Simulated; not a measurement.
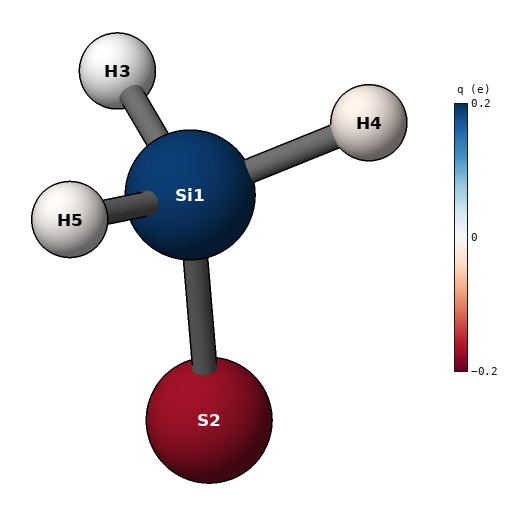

Atoms are coloured by their Mulliken charges. Charge 0, doublet. Geometry: atoms displaced at random (about 0.12 Å) from a stationary point of PBE0-D4. Level of theory: UKS ωB97M-V/def2-TZVPP.

List the Mulliken charges.

```tsv
atom	value (e)
Si1	0.19
S2	−0.17
H3	0.00
H4	−0.01
H5	0.00
```

Mulliken values depend strongly on the basis set and can even reverse the polarity of a bond.

Run time: the wB97M-V/def2-TZVPP run behind this (5 atoms in its input) needed 36 s on 2 threads (processor not recorded). The program was a development build.
